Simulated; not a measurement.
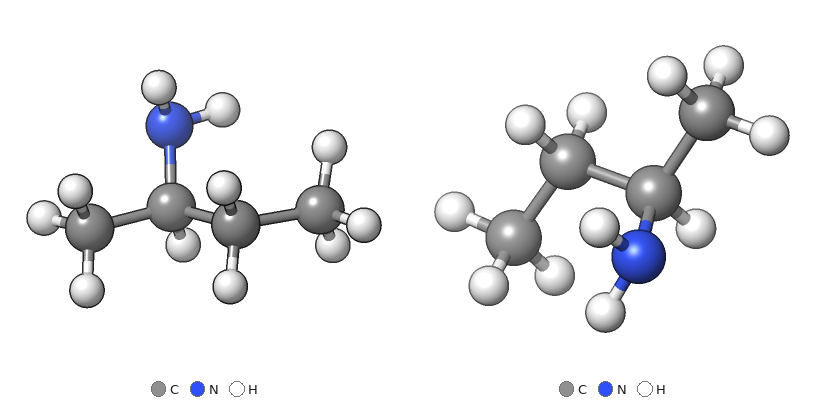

Both panels show the same species.

The geometry was computed by an optimisation with PBE0-D4/def2-TZVP.

Count the atoms of each element.

C4H11N, 16 atoms: 4 carbon, 11 hydrogen and 1 nitrogen.

What is its SMILES?

CC[C@@H](C)N

Describe its rings.

It has no ring.

More results for the same structure follow; atom numbers are the same in all pictures, views and colours differ.

Shape

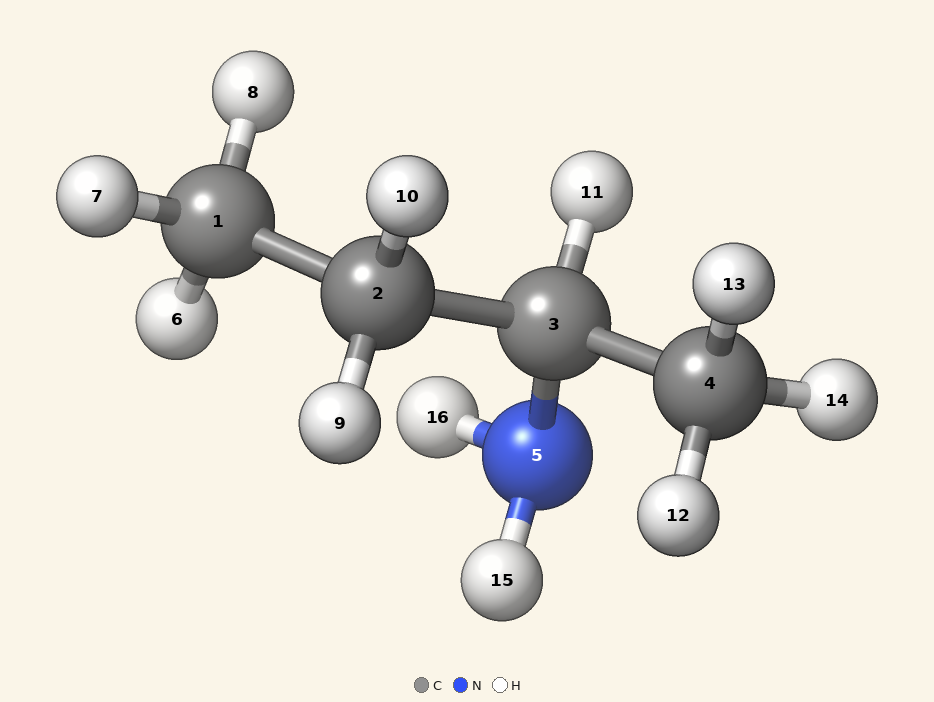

Describe the coordination of atom 4.

C4 has 4 neighbours (C3 at 1.52, H12 at 1.10, H13 at 1.09, H14 at 1.09 Å); the arrangement is tetrahedral.

How are the neighbours of atom 3 arranged?

C3 has 4 neighbours (C2 at 1.53, C4 at 1.52, N5 at 1.46, H11 at 1.10 Å); the arrangement is tetrahedral.

How are the neighbours of atom 1 arranged?

C1 has 4 neighbours (C2 at 1.52, H6 at 1.09, H7 at 1.09, H8 at 1.09 Å); the arrangement is tetrahedral.

Describe the coordination of atom 5.

N5 has 3 neighbours (C3 at 1.46, H15 at 1.01, H16 at 1.01 Å); the arrangement is trigonal pyramidal.

What is the dihedral angle C1–C2–C3–C4?

176° in size, that is anti.

Vibrations

Harmonic vibrations computed with RKS PBE0-D4/def2-TZVP at a stationary point of the same level.

How many vibrational modes are there, and where do they lie?

42 modes: 112, 224, 235, 254, 267, 385, 443, 484, 771, 809, 867, 942, 974, 1013, 1024, 1085, 1162, 1196, 1252, 1304, 1325, 1380, 1391, 1401, 1419, 1470, 1483, 1490, 1491, 1499, 1653, 3013, 3024, 3041, 3042, 3064, 3110, 3114, 3121, 3141, 3508, 3599 cm⁻¹.

Levels of theory compared

Program: an electronic-structure code.

Compare HOMO energy (eV) at these levels: B3LYP-D4/def2-TZVPP; BHLYP-D4/def2-TZVPP; BLYP-D4/def2-TZVPP; PBE0-D4/def2-QZVPP; PBE0-D4/def2-SVP; revPBE-D4/def2-TZVPP; ωB97M-V/def2-QZVPP; ωB97M-V/def2-SVP; ωB97X-V/def2-TZVPP.

```json
{"level": "B3LYP-D4/def2-TZVPP", "HOMO energy (eV)": "−6.55"}
{"level": "BHLYP-D4/def2-TZVPP", "HOMO energy (eV)": "−8.19"}
{"level": "BLYP-D4/def2-TZVPP", "HOMO energy (eV)": "−5.21"}
{"level": "PBE0-D4/def2-QZVPP", "HOMO energy (eV)": "−6.83"}
{"level": "PBE0-D4/def2-SVP", "HOMO energy (eV)": "−6.54"}
{"level": "revPBE-D4/def2-TZVPP", "HOMO energy (eV)": "−5.25"}
{"level": "ωB97M-V/def2-QZVPP", "HOMO energy (eV)": "−9.24"}
{"level": "ωB97M-V/def2-SVP", "HOMO energy (eV)": "−8.95"}
{"level": "ωB97X-V/def2-TZVPP", "HOMO energy (eV)": "−9.27"}
```

Thermal motion

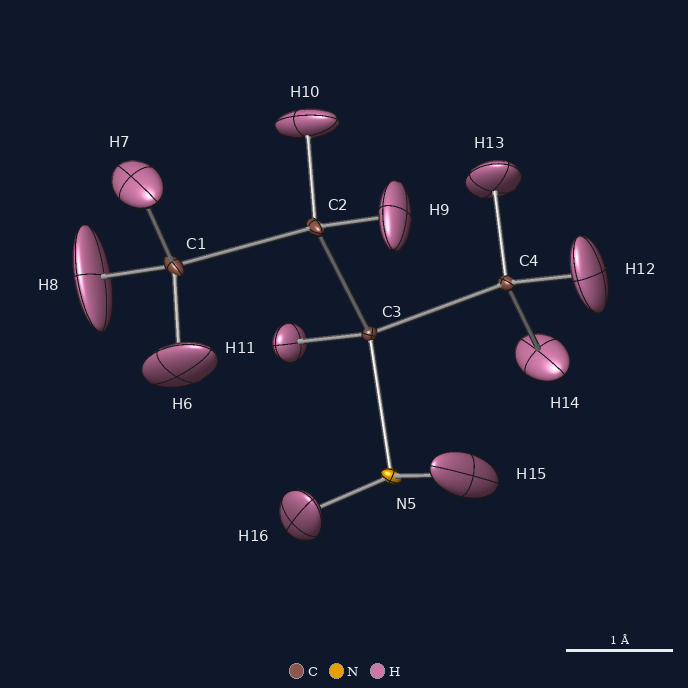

Displacement ellipsoids at the 50 % level, from the internal vibrations of the free molecule (harmonic, no overall translation or rotation; no half-axis is drawn under 0.075 Å). Vibrations computed with RKS PBE0-D4/def2-TZVP. Temperature: 298 K.

Which atom has the largest mean-square displacement?

H8, with U_eq = 0.0504 Å².

Does H8 move more along its bond or across it?

Across it: the root-mean-square amplitude is 0.100 Å along the bond and up to 0.337 Å across, since bending and torsion are softer than stretching.

List U_eq and the three principal root-mean-square amplitudes for each kind of atom.

| atom | U_eq (Å²) | rms amplitudes (Å) |
| --- | --- | --- |
| C1 | 0.0042 | 0.036, 0.053, 0.092 |
| C2 | 0.0038 | 0.036, 0.045, 0.090 |
| C3 | 0.0019 | 0.037, 0.044, 0.051 |
| C4 | 0.0028 | 0.039, 0.048, 0.068 |
| N5 | 0.0027 | 0.037, 0.044, 0.069 |
| H6 | 0.0477 | 0.086, 0.177, 0.323 |
| H7 | 0.0286 | 0.088, 0.142, 0.240 |
| H8 | 0.0504 | 0.083, 0.174, 0.337 |
| H9 | 0.0278 | 0.087, 0.128, 0.244 |
| H10 | 0.0273 | 0.085, 0.125, 0.243 |
| H11 | 0.0142 | 0.084, 0.122, 0.144 |
| H12 | 0.0313 | 0.090, 0.160, 0.245 |
| H13 | 0.0294 | 0.082, 0.158, 0.237 |
| H14 | 0.0281 | 0.083, 0.145, 0.238 |
| H15 | 0.0358 | 0.083, 0.135, 0.287 |
| H16 | 0.0328 | 0.079, 0.159, 0.258 |

Run times: 11 timed runs behind this (inputs of 16 atoms) needed 1.6 s to 4 min of wall time each (median 6.5 s), on 4 threads of Intel Xeon Platinum 8375C. Among them: PBE0-D4/def2-SVP single point, 1.6 s; BLYP-D4/def2-TZVPP single point, 3.4 s; wB97M-V/def2-SVP single point, 5 s; wB97X-V/def2-TZVPP single point, 10 s; wB97M-V/def2-QZVPP single point, 28 s; PBE0-D4/def2-TZVP vibrational analysis, 4 min. Launch command: `dft run in.yaml --threads 4 --pin off --events-out ev --progress --plain --max-ram 10444MiB`. The times give a sense of scale, and aren't a controlled comparison. The hosts were shared, so the times are rough. The program was a development build.
